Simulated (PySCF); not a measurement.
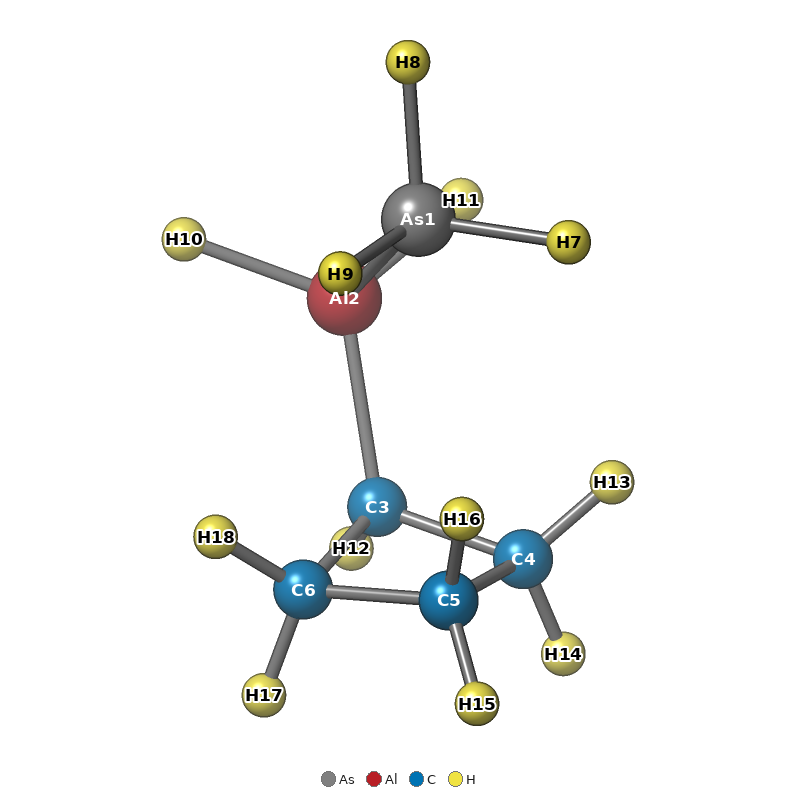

Distant atoms are faded towards the background colour. Computed geometry: PBE0-D3(BJ)/def2-SVP optimisation. No frequency run is at hand to confirm it as a minimum.

> What is the conformation of the ring C3–C4–C5–C6?

It is puckered (butterfly). The Cremer–Pople amplitude Q is 0.21 Å.

> Give the torsion angles round the ring, beginning with the bond from its second to its third atom.

16°, −16°, 15°, −15°.

Cost: the PBE0-D3(BJ)/def2-SVP geometry optimisation behind this (18 atoms in its input) needed 4.3 min (wall time) on one thread (processor not recorded).
